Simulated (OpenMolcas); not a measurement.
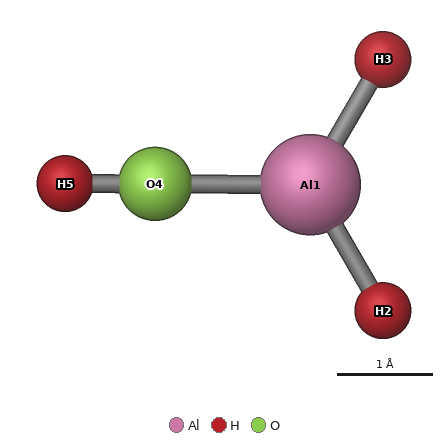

Figure 1. The structure as given in the input (ball-and-stick view, seen on its broad side; atoms are numbered from 1 in the order of the input). Sticks mark near contacts. Bond lengths as drawn: Al–H 1.53 Å, Al–O 1.64 Å and H–O 0.95 Å.

# Run report: AlH3O (charge +1), single-point calculation (part 1 of 2)

System: AlH3O (AlH2(OH)), charge +1, multiplicity 2.
Method: CCSD(T)/STO-3G, ROHF (OpenMolcas 26.06).

The geometry is that of the parent species in another charge or spin state. The geometry comes from this level: GFN2-xTB.

### Input file
```
&GATEWAY
  BasLib=$CurrDir
  Coord
  5
  bohr
  Al     0.51357087     0.85249325    -0.20649037
  H      3.39957950     0.78845043    -0.41834757
  H     -0.90899606     3.34294441    -0.58923550
  O     -1.04964838    -1.73860473     0.42832532
  H     -1.95450594    -3.24528337     0.78574812
  Basis=STO-3G
  Group=NoSym

&SEWARD

&SCF
  UHF
  Charge=1
  Spin=2
  Thresholds=1e-10 1e-07 1e-07 1e-05
  PrOrbitals=1 1

&RASSCF
  FileOrb=$Project.UnaOrb
  Spin=2
  Nactel=1 0 0
  Inactive=11
  Ras2=1
  OutOrbitals=Canonical
  OrbListing=Nothing

&MOTRA
  JobIph
  Frozen=6

&CCSDT
  CCT
  Triples=3
  Iterations=80
  Accuracy=1e-08
  Extrapolation=5 4
```

Command:
```bash
export MOLCAS_MEM=1860
pymolcas mol.input > mol.log
```

### What the program printed
```
--- Start Module: gateway ---

                                              &GATEWAY

                       available to each process: 1.9 GB of memory, 1 thread

 Basis Set     1 Label: AL.STO-3G
 Basis set is read from library:.
 basistype.tbl is not found

 Basis Set     2 Label: H.STO-3G
 Basis set is read from library:.
 basistype.tbl is not found

 Basis Set     3 Label: O.STO-3G
 Basis set is read from library:.
 basistype.tbl is not found

 Basis Set     4 Label: H.STO-3G
 Basis set is read from library:.
 basistype.tbl is not found

++    Symmetry information:
      ---------------------

                    Character Table for C1

                             E
                    a        1  x, y, xy, Rz, z, xz, Ry, yz, Rx, I
--

++    Basis set information:
      ----------------------

      Basis set label: AL.STO-3G.........

      Electronic valence basis set:
      ------------------
      Associated Effective Charge  13.000000 au
      Associated Actual Charge     13.000000 au
      Nuclear Model: Point charge

      Shell  nPrim  nBasis  Cartesian Spherical Contaminant
         s       9       3        X
         p       6       2        X

      Basis set label: H.STO-3G.........

      Electronic valence basis set:
      ------------------
      Associated Effective Charge   1.000000 au
      Associated Actual Charge      1.000000 au
      Nuclear Model: Point charge

      Shell  nPrim  nBasis  Cartesian Spherical Contaminant
         s       3       1        X

      Basis set label: O.STO-3G.........

      Electronic valence basis set:
      ------------------
      Associated Effective Charge   8.000000 au
      Associated Actual Charge      8.000000 au
      Nuclear Model: Point charge

      Shell  nPrim  nBasis  Cartesian Spherical Contaminant
         s       6       2        X
         p       3       1        X

      Basis set label: H.STO-3G.........

      Electronic valence basis set:
      ------------------
      Associated Effective Charge   1.000000 au
      Associated Actual Charge      1.000000 au
      Nuclear Model: Point charge

      Shell  nPrim  nBasis  Cartesian Spherical Contaminant
         s       3       1        X
--

++    Molecular structure info:
      -------------------------

                    ************************************************
                    **** Cartesian Coordinates / bohr, angstrom ****
                    ************************************************

     Center  Label                x              y              z                     x              y              z
        1      AL1              0.513571       0.852493      -0.206490              0.271770       0.451120      -0.109270
        2      H2               3.399580       0.788450      -0.418348              1.798980       0.417230      -0.221380
        3      H3              -0.908996       3.342944      -0.589236             -0.481020       1.769010      -0.311810
        4      O4              -1.049648      -1.738605       0.428325             -0.555450      -0.920030       0.226660
        5      H5              -1.954506      -3.245283       0.785748             -1.034280      -1.717330       0.415800

                    ***************************************
                    *    InterNuclear Distances / bohr    *
                    ***************************************

               1 AL1           2 H2            3 H3            4 O4            5 H5
    1 AL1      0.000000
    2 H2       2.894483        0.000000
    3 H3       2.893534        5.011833        0.000000
    4 O4       3.091995        5.186376        5.184337        0.000000
    5 H5       4.885459        6.810807        6.810904        1.793488        0.000000

                    *******************************************
                    *    InterNuclear Distances / angstrom    *
                    *******************************************

               1 AL1           2 H2            3 H3            4 O4            5 H5
    1 AL1      0.000000
    2 H2       1.531694        0.000000
    3 H3       1.531192        2.652148        0.000000
    4 O4       1.636213        2.744512        2.743433        0.000000
    5 H5       2.585274        3.604124        3.604175        0.949073        0.000000

                    **************************************
                    *    Valence Bond Angles / degree    *
                    **************************************
                          Atom centers                 Phi
                      2 H2       1 AL1      3 H3       119.97
--

            Nuclear Potential Energy             53.31964853 au

--- Stop Module: gateway /rc=_RC_ALL_IS_WELL_ ---

--- Start Module: seward ---

                                              &SEWARD

                       available to each process: 1.9 GB of memory, 1 thread

               SEWARD will generate:
                  Multipole Moment integrals up to order  2
                  Kinetic Energy integrals
                  Nuclear Attraction integrals (point charge)
                  One-Electron Hamiltonian integrals
                  Velocity integrals
                  Orbital angular momentum around ( -0.0520  -0.0851   0.0230 )
                  Velocity quadrupole around ( -0.0520  -0.0851   0.0230 )
                  Two-Electron Repulsion integrals

                   Integrals are discarded if absolute value <: 1.00E-14
                   Integral cutoff threshold is set to       <: 1.00E-16

            Nuclear Potential Energy             53.31964853 au

      Basis set specifications :
      Symmetry species         a
      Basis functions           17

--- Stop Module: seward /rc=_RC_ALL_IS_WELL_ ---

--- Start Module: scf ---

                                                &SCF

                       available to each process: 1.9 GB of memory, 1 thread

++    Input section:
      --------------

      Header of the integral files:

      Cartesian coordinates in angstrom:
      -----------------------------------------------------
      No.  Label        X            Y            Z
      -----------------------------------------------------
       1   AL1        0.27177000   0.45112000  -0.10927000
       2   H2         1.79898000   0.41723000  -0.22138000
       3   H3        -0.48102000   1.76901000  -0.31181000
       4   O4        -0.55545000  -0.92003000   0.22666000
       5   H5        -1.03428000  -1.71733000   0.41580000
      -----------------------------------------------------
      Nuclear repulsion energy =   53.31964853
--

++    Orbital specifications:
      -----------------------

      Symmetry species               1
                                     a
      Frozen orbitals                0
      Start temperature = 0.500
      End temperature   = 0.010
      Temperature Factor= 0.460
      Deleted orbitals               0
      Total number of orbitals      17
      Number of basis functions     17
--

      Molecular charge                           1.000

++    Optimization specifications:
      ----------------------------

      SCF Algorithm: Conventional USCF
      D(i)-D(i-1) density differences are used
      Number of density matrices in core                 5
      Maximum number of NDDO SCF iterations            400
      Maximum number of HF SCF iterations              400
      Threshold for SCF energy change             1.00E-10
      Threshold for density matrix                1.00E-07
      Threshold for Fock matrix                   1.00E-07
      Threshold for linear dependence             1.00E-09
      Threshold at which DIIS is turned on        1.50E-01
      Maximum depth in the DIIS procedure                5
      Maximum depth in the BFGS Hessian update          30
      Threshold at which QNR/C2DIIS is turned on  7.50E-02
      Threshold for Norm(delta) (QNR/C2DIIS)      1.00E-05
      All orbitals punched on: UHFORB
--

      Input vectors read from INPORB
      Orbital file label: *Guess orbitals

++ Convergence information
                               UHF SCF        iterations: Energy and convergence statistics

Iter     Tot. SCF        One-elec.       Two-elec.     Energy      Max Dij or  Max Fij      DNorm      TNorm      AccCon     Time
         Energy          Energy          Energy        Change      Delta Norm                                                in Sec.
   1  -310.481208578  -534.503057317   170.702200207   0.00E+00    1.15E-01*   7.23E-01*    7.38E+00   6.13E+01   None         0.
   2  -312.793108874  -540.898435877   174.785678472  -2.31E+00*   6.49E-01*   2.68E-01*    3.52E+00   6.15E+01   EDIIS        0.
   3  -312.976289145  -533.510446493   167.214508816  -1.83E-01*   1.68E-01*   2.88E-01*    3.20E+00   6.07E+01   EDIIS        0.
   4  -314.113465188  -540.337356839   172.904243120  -1.14E+00*   7.24E-01*   2.02E-01*    1.91E+00   6.13E+01   EDIIS        0.
   5  -314.209596024  -536.837490052   169.308245497  -9.61E-02*   2.55E-01*   1.63E-01*    1.69E+00   6.09E+01   EDIIS        0.
   6  -314.321021197  -538.978766504   171.338096776  -1.11E-01*   4.71E-01*   8.63E-02*    8.89E-01   6.12E+01   EDIIS        0.
   7  -314.348918228  -537.735880008   170.067313249  -2.79E-02*   1.38E-01*   1.30E-01*    5.99E-01   6.10E+01   EDIIS        0.
   8  -314.364794909  -537.934373352   170.249929912  -1.59E-02*   2.15E-01*   4.30E-02*    3.67E-01   6.10E+01   EDIIS        0.
   9  -314.373726454  -537.692294920   169.998919935  -8.93E-03*   1.36E-01*   2.83E-02*    2.58E-01   6.10E+01   EDIIS        0.

       Fermi aufbau procedure completed!
      nOcc(alpha)=   12
      nOcc(beta) =   11

  10  -314.378717597  -537.647544739   169.949178611  -4.99E-03*   1.65E-02*   6.52E-02*    1.93E-01   6.10E+01   c2DIIS       0.
  11  -314.383216090  -537.573197781   169.870333160  -4.50E-03*   2.45E-02*   7.11E-03*    9.81E-02   6.10E+01   QNRc2DIIS    0.
  12  -314.383443665  -537.535061499   169.831969303  -2.28E-04*   3.34E-02*   3.62E-03*    4.17E-02   6.10E+01   QNRc2DIIS    0.
  13  -314.383577723  -537.526216585   169.822990331  -1.34E-04*   9.77E-03*   1.28E-03*    5.48E-02   6.10E+01   QNRc2DIIS    0.
  14  -314.383592623  -537.528470754   169.825229599  -1.49E-05*   1.24E-02*   8.43E-04*    1.57E-02   6.10E+01   QNRc2DIIS    0.
  15  -314.383602844  -537.530705269   169.827453894  -1.02E-05*   4.63E-04*   7.47E-05*    1.75E-02   6.10E+01   QNRc2DIIS    0.
  16  -314.383602879  -537.530904774   169.827653364  -3.53E-08*   7.77E-05*   7.78E-06*    7.95E-04   6.10E+01   QNRc2DIIS    0.
  17  -314.383602880  -537.530864955   169.827613544  -5.21E-10*   1.19E-05*   3.40E-06*    1.06E-04   6.10E+01   QNRc2DIIS    0.
  18  -314.383602880  -537.530856928   169.827605517  -3.59E-11    5.67E-06    7.63E-07*    2.19E-05   6.10E+01   QNRc2DIIS    0.
  19  -314.383602880  -537.530858979   169.827607569  -5.46E-12    2.46E-06    1.92E-07*    9.99E-06   6.10E+01   QNRc2DIIS    0.
  20  -314.383602880  -537.530858943   169.827607532  -7.96E-13    5.01E-07    1.09E-07*    4.12E-06   6.10E+01   QNRc2DIIS    0.
  21  -314.383602880  -537.530858783   169.827607372  -2.27E-13    1.09E-07    1.07E-07*    8.20E-07   6.10E+01   QNRc2DIIS    0.
  22  -314.383602880  -537.530858716   169.827607305   2.27E-13*   8.61E-08    1.07E-07*    1.74E-07   6.10E+01   QNRc2DIIS    0.
  23  -314.383602880  -537.530858624   169.827607213  -2.27E-13    6.31E-07    1.07E-07*    1.52E-07   6.10E+01   QNRc2DIIS    0.
  24  -314.383602880  -537.530858614   169.827607203   2.27E-13*   7.08E-07    1.08E-07*    1.07E-06   6.10E+01   QNRc2DIIS    0.
  25  -314.383602880  -537.530858587   169.827607176  -3.41E-13    1.41E-07    1.05E-07*    1.16E-06   6.10E+01   QNRc2DIIS    0.
  26  -314.383602880  -537.530858577   169.827607166   2.27E-13*   8.02E-08    1.05E-07*    2.18E-07   6.10E+01   QNRc2DIIS    0.
  27  -314.383602880  -537.530858572   169.827607161  -1.14E-13    7.95E-08    1.04E-07*    1.20E-07   6.10E+01   QNRc2DIIS    0.
  28  -314.383602880  -537.530858570   169.827607159  -1.14E-13    9.20E-08    1.04E-07*    1.19E-07   6.10E+01   QNRc2DIIS    0.
  29  -314.383602880  -537.530858572   169.827607161   1.14E-13*   2.01E-07    1.03E-07*    1.39E-07   6.10E+01   QNRc2DIIS    0.
  30  -314.383602880  -537.530858569   169.827607158  -1.14E-13    1.02E-07    1.02E-07*    3.12E-07   6.10E+01   QNRc2DIIS    0.
  31  -314.383602880  -537.530858570   169.827607159   2.27E-13*   9.53E-08    1.01E-07*    1.50E-07   6.10E+01   QNRc2DIIS    0.
  32  -314.383602880  -537.530858571   169.827607160   0.00E+00    1.00E-07    1.01E-07*    1.40E-07   6.10E+01   QNRc2DIIS    0.
  33  -314.383602880  -537.530858571   169.827607160  -2.27E-13    1.07E-07    9.99E-08     1.47E-07   6.10E+01   QNRc2DIIS    0.

       Convergence after  33 Iterations
--

 *****************************************************************************************************************************
 *                                             SCF/KS-DFT Program, Final results                                             *
 *                                                       Final Results                                                       *
 *****************************************************************************************************************************

::    Total SCF energy                               -314.3836028796
      One-electron energy                            -537.5308585712
      Two-electron energy                             169.8276071602
      Nuclear repulsion energy                         53.3196485314
      Kinetic energy (interpolated)                   309.7058392729
      Virial theorem                                    1.0151038922
      Total spin, S(S+1)                                0.7563694062
      Total spin, S                                     0.5031796480
      Max non-diagonal density matrix element           0.0000000941
      Max non-diagonal Fock matrix element              0.0000000663

      All orbitals with orbital energies smaller than  E(LUMO)+0.5 are printed

++    Molecular orbitals:
      -------------------

      Title: UHF orbitals (alpha)

      Molecular orbitals for symmetry species 1: a

          Orbital            1         2         3         4         5         6         7         8         9        10
          Energy          -58.0954  -20.7694   -5.0195   -3.2484   -3.2459   -3.2453   -1.7386   -1.0774   -0.9736   -0.8815
          Occ. No.          1.0000    1.0000    1.0000    1.0000    1.0000    1.0000    1.0000    1.0000    1.0000    1.0000

          Orbital           11        12        13        14        15        16        17
          Energy           -0.6952   -0.5846    0.0874    0.1089    0.3038    0.4655    0.4774
          Occ. No.          1.0000    1.0000    0.0000    0.0000    0.0000    0.0000    0.0000

--

      All orbitals with orbital energies smaller than  E(LUMO)+0.5 are printed

++    Molecular orbitals:
      -------------------

      Title: UHF orbitals (beta)

      Molecular orbitals for symmetry species 1: a

          Orbital            1         2         3         4         5         6         7         8         9        10
          Energy          -58.0966  -20.7397   -5.0218   -3.2504   -3.2487   -3.2471   -1.5707   -1.0372   -0.8271   -0.6814
          Occ. No.          1.0000    1.0000    1.0000    1.0000    1.0000    1.0000    1.0000    1.0000    1.0000    1.0000

          Orbital           11        12        13        14        15
          Energy           -0.5801   -0.1138    0.0842    0.1304    0.3240
          Occ. No.          1.0000    0.0000    0.0000    0.0000    0.0000

--

++    Molecular charges:
      ------------------

      Mulliken charges per centre and basis function type
      ---------------------------------------------------

                            AL1                     H2                      H3                      O4                      H5
                     alpha        beta       alpha        beta       alpha        beta       alpha        beta       alpha        beta
      1s           2.4417      2.4795      0.6092      0.5496      0.6091      0.5499      1.9318      1.8854      0.2697      0.3298
      2px          1.2664      1.3080      0.0000      0.0000      0.0000      0.0000      0.9204      0.1975      0.0000      0.0000
      2pz          1.0244      1.0307      0.0000      0.0000      0.0000      0.0000      0.9691      0.9611      0.0000      0.0000
      2py          1.1628      1.1926      0.0000      0.0000      0.0000      0.0000      0.7955      0.5159      0.0000      0.0000
      Total        5.8953      6.0108      0.6092      0.5496      0.6091      0.5499      4.6167      3.5598      0.2697      0.3298
      Total             11.9061                  1.1588                  1.1590                  8.1765                  0.5995

      Charge            1.0939                 -0.1588                 -0.1590                 -0.1765                  0.4005

      Total electronic charge=   23.000000

      Total            charge=    1.000000
--

++    Molecular orbitals:
      -------------------

      Title: Natural orbitals

      Molecular orbitals for symmetry species 1: a

          Orbital            1         2         3         4         5         6         7         8         9        10
          Energy          -58.0960  -20.7493   -5.0206   -3.2493   -3.2463   -3.2470   -0.8544   -0.7895   -1.0688   -0.5980
          Occ. No.          2.0000    2.0000    2.0000    2.0000    2.0000    2.0000    1.9999    1.9997    1.9995    1.9992

          Orbital           11        12        13        14        15        16        17
          Energy           -1.5455   -0.5231    0.2066    0.4719    0.2759    0.4332    0.0857
          Occ. No.          1.9986    1.0000    0.0014    0.0008    0.0005    0.0003    0.0001

--

++    Molecular properties:
      ---------------------
```

The OpenMolcas run behind this (5 atoms in its input) needed 2.7 s of wall time on one thread of Arm Neoverse V2. The host was shared with other jobs, which can slow a run.
